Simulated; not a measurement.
# Bands of honeycomb ZnO monolayer along high-symmetry lines

Honeycomb ZnO monolayer, a = 3.272 Å in the plane. These bands were calculated with the PBE functional (a plane-wave cutoff of 420 eV and 18 × 18 × 1 k-points). Zero is the top of the valence band.

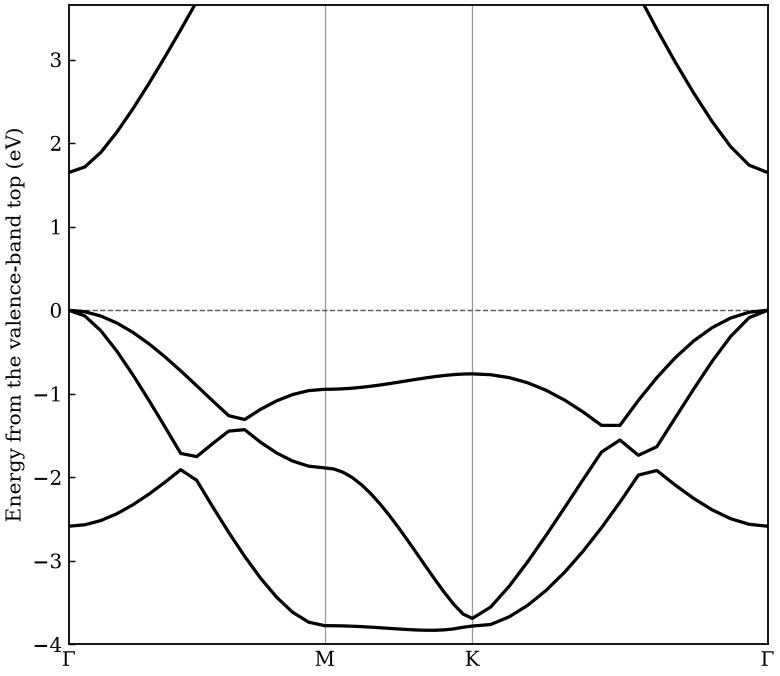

Both band edges lie at Γ on this path. The gap is 1.65 eV and direct on this path, to within 0.01 eV. The top valence bands (3 of them) reach down to −3.8 eV. PBE as a rule gives too small a gap, so the measured one is probably larger.

Run time: 4.6 s on 2 threads of Intel Xeon Platinum 8559C (Emerald Rapids), shared host (SCF, bands and DOS, PBE-D3(BJ), ZnO, 2 atoms, k-mesh 18×18×1, cutoff 420 eV).
